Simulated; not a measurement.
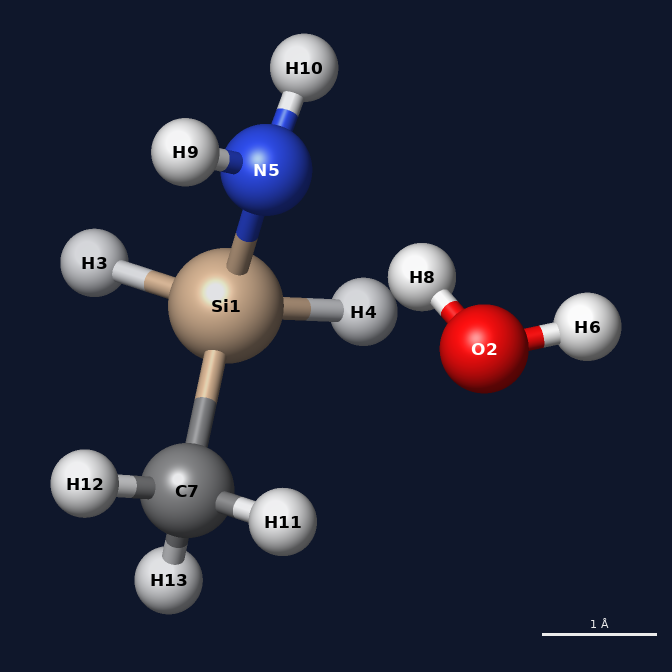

The computed structure is the end point of a PBE0-D4/def2-TZVP optimisation.

What is the geometry at Si1?

Si1 has 4 neighbours (H3 at 1.49, H4 at 1.49, N5 at 1.75, C7 at 1.86 Å); the arrangement is tetrahedral.

What is the geometry at O2?

O2 has 2 neighbours (H6 at 0.96, H8 at 0.97 Å); the arrangement is bent.

Describe the coordination of atom 7.

C7 has 4 neighbours (Si1 at 1.86, H11 at 1.09, H12 at 1.09, H13 at 1.09 Å); the arrangement is tetrahedral.

Time and hardware: a run of the PBE0-D4/def2-TZVP calculation behind this needed 5.4 min (wall time) on 4 threads of Arm Neoverse V1. Shared host; development build.
